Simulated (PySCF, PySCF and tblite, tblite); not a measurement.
# C4H9N: a path driven as pyramidal inversion, and NMR exchange

How fast is pyramidal inversion in C4H9N (`CCN1CC1`), and when do the exchanging lines merge?

Computed with tblite 0.8.0 (tight binding) and PySCF 2.14.0 (DFT, with response routines of our own); each step states its level. Atoms count from 0 throughout.

## 1. The molecule as given

14 atoms, charge 0, multiplicity 1; geometry from: force field or distance geometry start.

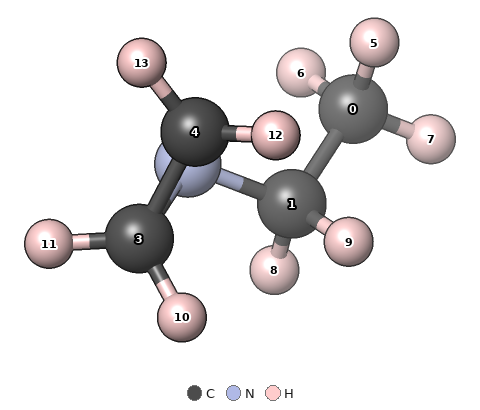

The starting geometry (carbon dark grey, nitrogen light blue, hydrogen pink), atoms numbered.

## 2. GFN2-xTB relaxation, start minimum

The job: settings as JSON, then the geometry in Å.

```
{"job": {"xc": "GFN2-xTB", "basis": "xTB", "kind": "relax"}, "charge": 0, "multiplicity": 1}
C      1.905500     0.334800    -0.123700
C      0.681600    -0.533200     0.157900
N     -0.431700    -0.119500    -0.665300
C     -1.724200    -0.627200    -0.212700
C     -1.353100     0.811100     0.000200
H      1.695000     1.384400     0.126900
H      2.180300     0.288900    -1.183500
H      2.760400     0.008000     0.474600
H      0.940900    -1.580500    -0.074600
H      0.463600    -0.506700     1.247500
H     -1.741100    -1.291300     0.656600
H     -2.445100    -0.877700    -0.977200
H     -1.118100     1.159700     1.000800
H     -1.814500     1.548700    -0.652400
```

On the command line:

```console
OMP_NUM_THREADS=1 python ens_run.py task.json out
```

This one command runs the whole study; its stages follow in the order run.

Standard output:

```text
step      E/eV     max force
  0    -436.54279    1.334
  1    -436.57809    0.500
  2    -436.58803    0.247
  3    -436.59229    0.145
  4    -436.59386    0.153
  5    -436.59798    0.137
  6    -436.59996    0.117
  7    -436.60130    0.109
  8    -436.60224    0.104
  9    -436.60353    0.100
 10    -436.60491    0.110
 11    -436.60616    0.083
 12    -436.60698    0.066
 13    -436.60753    0.052
 14    -436.60795    0.052
 15    -436.60827    0.044
 16    -436.60850    0.036
 17    -436.60869    0.042
 18    -436.60885    0.049
 19    -436.60901    0.043
 20    -436.60917    0.036
 21    -436.60935    0.038
 22    -436.60952    0.040
 23    -436.60965    0.031
 24    -436.60974    0.028
 25    -436.60983    0.029
 26    -436.60994    0.041
 27    -436.61009    0.046
 28    -436.61026    0.039
 29    -436.61040    0.031
 30    -436.61051    0.030
 31    -436.61059    0.024
 32    -436.61068    0.024
 33    -436.61078    0.024
 34    -436.61086    0.021
 35    -436.61093    0.019
 36    -436.61100    0.021
 37    -436.61105    0.017
 38    -436.61110    0.017
 39    -436.61114    0.016
 40    -436.61118    0.018
 41    -436.61124    0.024
 42    -436.61133    0.032
 43    -436.61145    0.030
 44    -436.61156    0.022
 45    -436.61165    0.024
 46    -436.61176    0.029
 47    -436.61193    0.043
 48    -436.61212    0.039
 49    -436.61225    0.027
 50    -436.61233    0.022
 51    -436.61238    0.018
 52    -436.61242    0.020
 53    -436.61246    0.012
 54    -436.61247    0.008
 55    -436.61248    0.007
 56    -436.61249    0.007
 57    -436.61249    0.005
 58    -436.61249    0.002
```

The energy fell by 0.070 eV, and the atoms moved 0.09 Å (root mean square).

## 3. Relaxed scan, inversion

The job: settings as JSON, then the geometry in Å.

```
{"job": {"xc": "GFN2-xTB", "basis": "xTB", "coordinate": [["t", [4, 1, 3, 2], 0.3333333333333333], ["t", [1, 3, 4, 2], 0.3333333333333333], ["t", [3, 4, 1, 2], 0.3333333333333333]], "kind": "drive"}, "charge": 0, "multiplicity": 1}
C      1.875015     0.362797    -0.105289
C      0.714465    -0.587268     0.160624
N     -0.436777    -0.183249    -0.612315
C     -1.738968    -0.607315    -0.172244
C     -1.317917     0.804581    -0.047492
H      1.620425     1.368853     0.220379
H      2.090747     0.390323    -1.169642
H      2.761990     0.033841     0.429931
H      0.981739    -1.599713    -0.158096
H      0.496442    -0.615337     1.243299
H     -1.817312    -1.197654     0.736051
H     -2.423352    -0.896414    -0.957512
H     -1.107953     1.184841     0.947961
H     -1.699222     1.541239    -0.740465
```

Standard output:

```text
point  coordinate     E/eV
  0     40.000     -436.46202
  1     27.000     -436.17109
  2     13.500     -435.98717
  3     -0.100     -435.95164
  4    -13.400     -436.01297
  5    -26.800     -436.19319
  6    -39.500     -436.44466
  7    -48.000     -436.52691
```

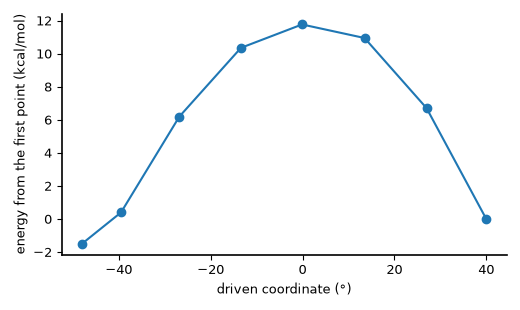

Energy along the scan.

## 4. Nudged elastic band, leg 1

Changed since step 3:

```diff
@@ -1,2 +1,2 @@
-{"job": {"xc": "GFN2-xTB", "basis": "xTB", "coordinate": [["t", [4, 1, 3, 2], 0.3333333333333333], ["t", [1, 3, 4, 2], 0.3333333333333333], ["t", [3, 4, 1, 2], 0.3333333333333333]], "kind": "drive"}, "charge": 0, "multiplicity": 1}
+{"job": {"xc": "GFN2-xTB", "basis": "xTB", "kind": "neb"}, "charge": 0, "multiplicity": 1}
 C      1.875015     0.362797    -0.105289
```

Standard output:

```text
image   E - E0 / eV
  0       0.0000
  1       0.0322
  2       0.2315
  3       0.6636
  4       0.2762
  5       0.0986
  6       0.0795
```

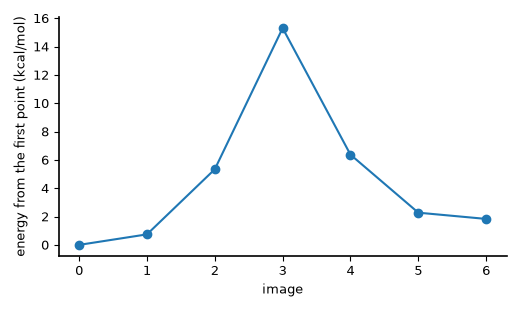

Energy along the band.

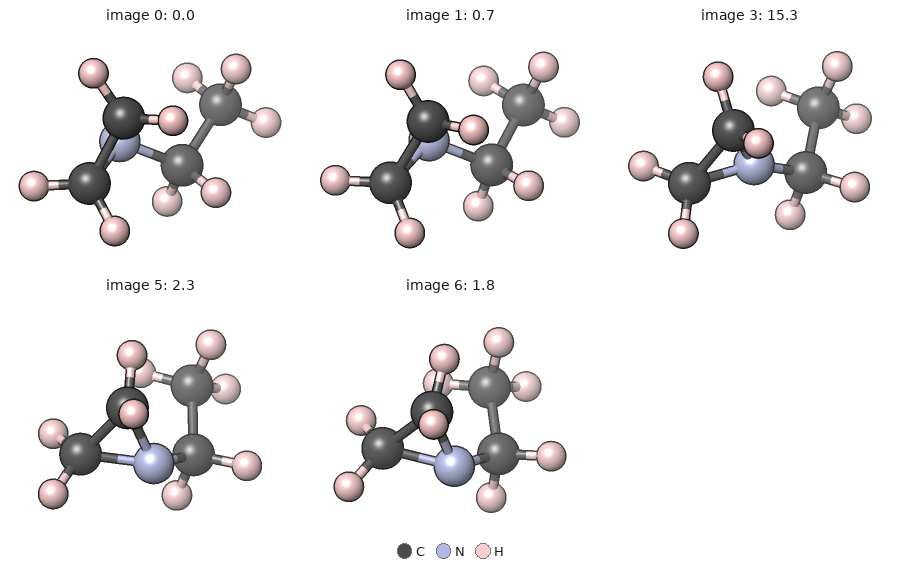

Images along the band, with energies in kcal/mol.

## 5. Saddle search, leg 1

The job: settings as JSON, then the geometry in Å.

```
{"job": {"xc": "GFN2-xTB", "basis": "xTB", "kind": "saddle"}, "charge": 0, "multiplicity": 1}
C      1.885215     0.302355    -0.306012
C      0.855363    -0.504126     0.498782
N     -0.485077    -0.196055     0.178972
C     -1.716156    -0.608640    -0.343109
C     -1.488598     0.780196     0.179319
H      1.798108     1.360610    -0.071994
H      1.733650     0.169649    -1.374253
H      2.888777    -0.028502    -0.049763
H      0.997783    -1.571827     0.307207
H      1.041545    -0.325339     1.571902
H     -2.326458    -1.299329     0.239885
H     -1.819261    -0.748152    -1.419912
H     -1.938480     1.071560     1.128432
H     -1.426411     1.597599    -0.539457
```

Standard output:

```text
step      E/eV     max force
  0    -435.94887   0.0507
  1    -435.95385   0.0977
  2    -435.95176   0.0232
  3    -435.95378   0.0389
  4    -435.95514   0.0360
  5    -435.95619   0.1284
  6    -435.95598   0.0090
  7    -435.95686   0.0127
  8    -435.95762   0.0165
  9    -435.95826   0.0139
 10    -435.95891   0.0313
 11    -435.95946   0.0130
 12    -435.95968   0.0250
 13    -435.95982   0.0055
 14    -435.95986   0.0101
 15    -435.95987   0.0049
 16    -435.95987   0.0000
lowest wavenumbers (cm-1): -340.3 40.9 190.4 321.3 321.4 737.5
```

Point group Cs; 1 imaginary mode, 340i cm⁻¹, carried by N2. It was not shown to link both ends.

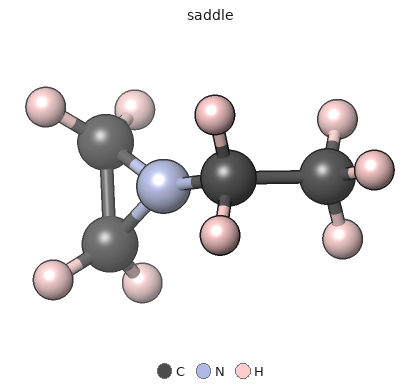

The saddle point.

## 6. Saddle search, leg 1

The job: settings as JSON, then the geometry in Å.

```
{"job": {"xc": "GFN2-xTB", "basis": "xTB", "kind": "saddle"}, "charge": 0, "multiplicity": 1}
C      1.883954     0.233054    -0.347744
C      0.848124    -0.506288     0.513995
N     -0.483678    -0.157764     0.205182
C     -1.694779    -0.539500    -0.378214
C     -1.499099     0.803198     0.266086
H      1.852561     1.304773    -0.154022
H      1.669929     0.071746    -1.403307
H      2.883817    -0.134484    -0.123424
H      0.948580    -1.583010     0.345488
H      1.057954    -0.315291     1.579315
H     -2.302946    -1.296066     0.114889
H     -1.765978    -0.576539    -1.463740
H     -1.967638     1.016948     1.227621
H     -1.430800     1.679223    -0.382122
```

Standard output:

```text
step      E/eV     max force
  0    -435.95164   0.0977
  1    -435.95702   0.0913
  2    -435.95807   0.0727
  3    -435.95885   0.1027
  4    -435.95845   0.1284
  5    -435.95859   0.1762
  6    -435.95987   0.0046
  7    -435.95987   0.0022
lowest wavenumbers (cm-1): -340.2 42.3 191.2 321.2 321.8 737.5
```

Point group Cs; 1 imaginary mode, 340i cm⁻¹, carried by N2. It was not shown to link both ends.

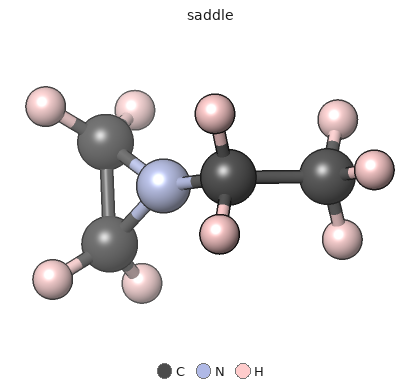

The saddle point.

## 7. DFT refinement, start: B3LYP-D3(BJ)/def2-SVP

The job: settings as JSON, then the geometry in Å.

```
{"job": {"xc": "B3LYP", "basis": "def2-SVP", "kind": "refine"}, "charge": 0, "multiplicity": 1}
C      1.875015     0.362797    -0.105289
C      0.714465    -0.587268     0.160624
N     -0.436777    -0.183249    -0.612315
C     -1.738968    -0.607315    -0.172244
C     -1.317917     0.804581    -0.047492
H      1.620425     1.368853     0.220379
H      2.090747     0.390323    -1.169642
H      2.761990     0.033841     0.429931
H      0.981739    -1.599713    -0.158096
H      0.496442    -0.615337     1.243299
H     -1.817312    -1.197654     0.736051
H     -2.423352    -0.896414    -0.957512
H     -1.107953     1.184841     0.947961
H     -1.699222     1.541239    -0.740465
```

Standard output:

```text
step      E/eV     max force
  0     -5779.88828   0.5766
  1     -5779.93144   0.1480
  2     -5779.93204   0.0172
  3     -5779.93211   0.0143
```

Run time: 23 s. Hardware: 1 thread of Arm Neoverse V2, shared host; peak memory 0.55 GiB.

Relaxing gained 0.044 eV and moved the atoms by 0.03 Å on average (rms).

**DFT refinement, saddle of leg 1: B3LYP-D3(BJ)/def2-SVP**

The job: settings as JSON, then the geometry in Å.

```
{"job": {"xc": "B3LYP", "basis": "def2-SVP", "kind": "refine"}, "charge": 0, "multiplicity": 1}
C      1.892573     0.177214    -0.400220
C      0.856147    -0.401862     0.576331
N     -0.477544    -0.115455     0.212129
C     -1.628442    -0.524308    -0.470109
C     -1.576610     0.741305     0.335376
H      1.797535     1.259069    -0.449113
H      1.736645    -0.229333    -1.396332
H      2.898471    -0.072607    -0.072328
H      0.980048    -1.491268     0.626823
H      1.041304     0.004679     1.578903
H     -2.197794    -1.369059    -0.080737
H     -1.650288    -0.453862    -1.557830
H     -2.109847     0.778396     1.285986
H     -1.562198     1.697090    -0.188880
```

Standard output:

```text
step      E/eV     max force
  0     -5779.22392   0.6251
  1     -5779.27636   0.1797
  2     -5779.27656   0.0868
  3     -5779.27636   0.0811
  4     -5779.27697   0.0942
  5     -5779.27722   0.0203
  6     -5779.27725   0.0079
```

Wall time 38 s (1 thread of Arm Neoverse V2, shared host); peak memory 0.56 GiB.

Relaxing gained 0.053 eV and moved the atoms by 0.11 Å on average (rms).

DFT refinement, end: B3LYP-D3(BJ)/def2-SVP:

The job: settings as JSON, then the geometry in Å.

```
{"job": {"xc": "B3LYP", "basis": "def2-SVP", "kind": "refine"}, "charge": 0, "multiplicity": 1}
C      1.537179     0.206976    -0.494094
C      0.811646    -0.529889     0.635897
N     -0.629508    -0.443064     0.704973
C     -1.457906    -0.470943    -0.468936
C     -1.347365     0.752276     0.357584
H      1.368889     1.280067    -0.438598
H      1.216607    -0.149840    -1.470277
H      2.605170     0.027424    -0.402367
H      1.047213    -1.597581     0.574500
H      1.183206    -0.160447     1.597598
H     -2.341111    -1.090991    -0.390090
H     -1.004149    -0.467591    -1.453587
H     -2.150863     1.014941     1.032973
H     -0.817884     1.603299    -0.055436
```

Standard output:

```text
step      E/eV     max force
  0     -5779.76459   0.6008
  1     -5779.80900   0.1653
  2     -5779.81024   0.0605
  3     -5779.81043   0.0371
  4     -5779.80928   0.1895
  5     -5779.81050   0.0178
  6     -5779.81050   0.0061
```

Wall time 40 s (1 thread of Arm Neoverse V2, shared host); peak memory 0.56 GiB.

The energy fell by 0.046 eV, and the atoms moved 0.03 Å (root mean square).

## 8. Shieldings, start: PBE0/pcSseg-1

The job: settings as JSON, then the geometry in Å.

```
{"job": {"kind": "nmr", "xc": "PBE0", "basis": "pcSseg-1", "pop": false}, "charge": 0, "multiplicity": 1}
C      1.890283     0.356471    -0.105647
C      0.711458    -0.573990     0.146193
N     -0.446426    -0.173305    -0.637541
C     -1.748071    -0.616569    -0.182435
C     -1.335218     0.810828    -0.048523
H      1.649118     1.387521     0.199934
H      2.145223     0.373271    -1.176405
H      2.776555     0.032061     0.462054
H      0.973156    -1.605020    -0.146507
H      0.479560    -0.603297     1.235654
H     -1.797381    -1.206606     0.743217
H     -2.457126    -0.926586    -0.958266
H     -1.108745     1.167338     0.966197
H     -1.733063     1.577409    -0.722735
```

Standard output:

```text
coarse grid: 10992 points
cycle   1  E = -212.2056412010  dE =  4.718e-01  |g| = 3.144e-01  |ddm| = 3.101e+00
cycle   2  E = -212.2044497677  dE =  1.191e-03  |g| = 3.346e-01  |ddm| = 6.426e-01
cycle   3  E = -212.2326887188  dE = -2.824e-02  |g| = 5.724e-02  |ddm| = 3.406e-01
cycle   4  E = -212.2331921732  dE = -5.035e-04  |g| = 2.655e-02  |ddm| = 4.975e-02
cycle   5  E = -212.2333355244  dE = -1.434e-04  |g| = 4.272e-03  |ddm| = 2.048e-02
cycle   6  E = -212.2333392214  dE = -3.697e-06  |g| = 9.291e-04  |ddm| = 4.253e-03
final grid: 104176 points
cycle   7  E = -212.2627138531  dE = -3.425e-05  |g| = 7.631e-03  |ddm| = 2.510e-02
cycle   8  E = -212.2627094658  dE =  4.387e-06  |g| = 8.746e-03  |ddm| = 1.381e-02
cycle   9  E = -212.2627290579  dE = -1.959e-05  |g| = 7.602e-04  |ddm| = 7.496e-03
cycle  10  E = -212.2627291682  dE = -1.103e-07  |g| = 2.465e-04  |ddm| = 6.761e-04
cycle  11  E = -212.2627291801  dE = -1.193e-08  |g| = 4.034e-05  |ddm| = 1.814e-04
cycle  12  E = -212.2627291804  dE = -2.837e-10  |g| = 1.929e-05  |ddm| = 4.974e-05
converged SCF energy = -212.2627291804

GIAO shielding tensors (ppm)
atom      isotropic    diamagn.    paramagn.     s11        s22        s33       span
  0 C      167.827     246.497     -78.670    154.117    164.609    184.755     30.638
  1 C      126.026     246.762    -120.736     90.869    118.908    168.300     77.431
  2 N      228.557     319.399     -90.842    138.862    249.659    297.148    158.286
  3 C      156.941     254.288     -97.348    106.270    168.010    196.542     90.272
  4 C      156.739     252.950     -96.212    101.782    168.823    199.611     97.830
  5 H       30.130      30.199      -0.069     25.542     29.708     35.140      9.598
  6 H       29.788      29.022       0.766     26.003     27.596     35.764      9.761
  7 H       30.338      28.326       2.012     26.198     27.265     37.551     11.352
  8 H       28.206      30.502      -2.297     23.077     27.557     33.982     10.905
  9 H       30.470      31.992      -1.522     25.790     30.166     35.454      9.664
 10 H       30.449      31.263      -0.813     25.109     28.785     37.454     12.345
 11 H       29.655      29.862      -0.207     23.474     26.050     39.441     15.967
 12 H       30.646      31.576      -0.930     26.273     28.376     37.288     11.015
 13 H       29.703      30.213      -0.510     23.817     25.860     39.432     15.615
```

It took 7.9 s on 1 thread of Arm Neoverse V2, shared host; peak memory 0.62 GiB.

In short: HOMO -6.70 eV, LUMO 1.65 eV; dipole 1.19 D.

## 9. Shieldings, saddle of leg 1: PBE0/pcSseg-1

The job: settings as JSON, then the geometry in Å.

```
{"job": {"kind": "nmr", "xc": "PBE0", "basis": "pcSseg-1", "pop": false}, "charge": 0, "multiplicity": 1}
C      1.903669     0.126531    -0.425649
C      0.864007    -0.355524     0.593917
N     -0.487829    -0.087137     0.228327
C     -1.595433    -0.501614    -0.516785
C     -1.610406     0.727294     0.397357
H      1.831267     1.216418    -0.570449
H      1.741961    -0.355727    -1.403332
H      2.927370    -0.112634    -0.091750
H      0.991183    -1.443248     0.759969
H      1.051525     0.124454     1.570621
H     -2.166200    -1.391930    -0.195299
H     -1.615998    -0.340552    -1.609745
H     -2.193262     0.666394     1.334597
H     -1.641855     1.727274    -0.071781
```

Standard output:

```text
coarse grid: 10992 points
cycle   1  E = -212.1797208783  dE =  5.513e-01  |g| = 3.119e-01  |ddm| = 3.129e+00
cycle   2  E = -212.1717048343  dE =  8.016e-03  |g| = 3.777e-01  |ddm| = 6.938e-01
cycle   3  E = -212.2065050265  dE = -3.480e-02  |g| = 4.783e-02  |ddm| = 4.041e-01
cycle   4  E = -212.2068236170  dE = -3.186e-04  |g| = 2.619e-02  |ddm| = 4.907e-02
cycle   5  E = -212.2069664657  dE = -1.428e-04  |g| = 2.256e-03  |ddm| = 2.008e-02
cycle   6  E = -212.2069674562  dE = -9.904e-07  |g| = 5.091e-04  |ddm| = 2.246e-03
final grid: 104176 points
cycle   7  E = -212.2361657237  dE = -2.412e-05  |g| = 7.241e-03  |ddm| = 2.099e-02
cycle   8  E = -212.2361601682  dE =  5.555e-06  |g| = 8.746e-03  |ddm| = 1.561e-02
cycle   9  E = -212.2361793170  dE = -1.915e-05  |g| = 1.010e-03  |ddm| = 8.779e-03
cycle  10  E = -212.2361795180  dE = -2.010e-07  |g| = 1.493e-04  |ddm| = 7.851e-04
cycle  11  E = -212.2361795222  dE = -4.238e-09  |g| = 3.034e-05  |ddm| = 1.185e-04
cycle  12  E = -212.2361795224  dE = -1.882e-10  |g| = 1.160e-05  |ddm| = 3.470e-05
converged SCF energy = -212.2361795224

GIAO shielding tensors (ppm)
atom      isotropic    diamagn.    paramagn.     s11        s22        s33       span
  0 C      165.855     247.649     -81.794    150.733    162.963    183.870     33.137
  1 C      140.733     242.694    -101.961    113.696    138.427    170.076     56.381
  2 N      240.585     329.378     -88.794    153.799    221.904    346.050    192.251
  3 C      162.727     250.253     -87.526    119.738    158.639    209.805     90.067
  4 C      162.325     250.384     -88.059    119.310    158.601    209.064     89.754
  5 H       30.256      30.058       0.198     26.442     28.870     35.456      9.014
  6 H       30.116      30.142      -0.026     26.098     29.094     35.154      9.056
  7 H       30.454      28.416       2.038     26.652     27.302     37.408     10.757
  8 H       27.918      29.601      -1.683     22.096     27.834     33.825     11.730
  9 H       27.965      29.713      -1.748     22.323     28.102     33.470     11.147
 10 H       29.390      29.295       0.095     23.061     26.528     38.582     15.521
 11 H       29.213      30.242      -1.029     22.777     26.774     38.089     15.312
 12 H       29.337      29.233       0.104     22.949     26.542     38.519     15.570
 13 H       29.200      30.155      -0.955     22.646     26.792     38.162     15.516
```

Run time: 7.7 s. Hardware: 1 thread of Arm Neoverse V2, shared host; peak memory 0.62 GiB.

In short: HOMO -5.68 eV, LUMO 1.58 eV; dipole 0.23 D.

## 10. Shieldings, end: PBE0/pcSseg-1

The job: settings as JSON, then the geometry in Å.

```
{"job": {"kind": "nmr", "xc": "PBE0", "basis": "pcSseg-1", "pop": false}, "charge": 0, "multiplicity": 1}
C      1.531047     0.197669    -0.497060
C      0.812929    -0.532195     0.642625
N     -0.642597    -0.457083     0.718111
C     -1.465573    -0.473283    -0.470875
C     -1.358725     0.752559     0.378484
H      1.357945     1.285140    -0.472260
H      1.228723    -0.174473    -1.488651
H      2.617094     0.038927    -0.407147
H      1.070230    -1.604604     0.603172
H      1.197121    -0.160247     1.607938
H     -2.357916    -1.109489    -0.431460
H     -0.987765    -0.428605    -1.458205
H     -2.170491     1.039554     1.057506
H     -0.810897     1.600769    -0.052036
```

Standard output:

```text
coarse grid: 10992 points
cycle   1  E = -212.2006075822  dE =  4.687e-01  |g| = 3.106e-01  |ddm| = 3.100e+00
cycle   2  E = -212.2022884233  dE = -1.681e-03  |g| = 3.127e-01  |ddm| = 6.289e-01
cycle   3  E = -212.2269268147  dE = -2.464e-02  |g| = 5.351e-02  |ddm| = 3.160e-01
cycle   4  E = -212.2273897224  dE = -4.629e-04  |g| = 2.242e-02  |ddm| = 4.564e-02
cycle   5  E = -212.2274867326  dE = -9.701e-05  |g| = 6.067e-03  |ddm| = 1.949e-02
cycle   6  E = -212.2274944626  dE = -7.730e-06  |g| = 6.703e-04  |ddm| = 5.688e-03
final grid: 104176 points
cycle   7  E = -212.2576300635  dE = -3.365e-05  |g| = 7.815e-03  |ddm| = 2.493e-02
cycle   8  E = -212.2576255685  dE =  4.495e-06  |g| = 8.950e-03  |ddm| = 1.411e-02
cycle   9  E = -212.2576459120  dE = -2.034e-05  |g| = 6.051e-04  |ddm| = 7.618e-03
cycle  10  E = -212.2576459729  dE = -6.082e-08  |g| = 2.739e-04  |ddm| = 5.743e-04
cycle  11  E = -212.2576459878  dE = -1.491e-08  |g| = 3.680e-05  |ddm| = 2.139e-04
cycle  12  E = -212.2576459881  dE = -2.795e-10  |g| = 9.156e-06  |ddm| = 4.947e-05
converged SCF energy = -212.2576459881

GIAO shielding tensors (ppm)
atom      isotropic    diamagn.    paramagn.     s11        s22        s33       span
  0 C      179.875     250.102     -70.227    175.169    176.535    187.920     12.751
  1 C      137.630     243.152    -105.522    111.091    132.072    169.726     58.635
  2 N      234.671     320.060     -85.390    132.894    276.518    294.601    161.707
  3 C      164.497     253.404     -88.907    128.090    165.027    200.373     72.283
  4 C      164.507     253.333     -88.826    128.065    165.063    200.394     72.329
  5 H       30.715      30.938      -0.223     25.450     30.377     36.319     10.869
  6 H       30.716      30.924      -0.208     25.447     30.388     36.312     10.865
  7 H       30.824      28.717       2.107     26.747     27.617     38.108     11.362
  8 H       28.210      29.593      -1.383     22.628     27.614     34.387     11.759
  9 H       28.207      29.611      -1.404     22.624     27.612     34.386     11.762
 10 H       29.924      29.623       0.300     23.568     26.043     40.160     16.592
 11 H       29.961      31.934      -1.973     23.771     29.523     36.590     12.818
 12 H       29.926      29.630       0.296     23.570     26.044     40.164     16.594
 13 H       29.962      31.937      -1.974     23.773     29.526     36.588     12.816
```

It took 8.7 s on 1 thread of Arm Neoverse V2, shared host; peak memory 0.62 GiB.

Key values: HOMO -6.51 eV, LUMO 1.50 eV; dipole 1.33 D.

(Continued in part 2 of 2.)
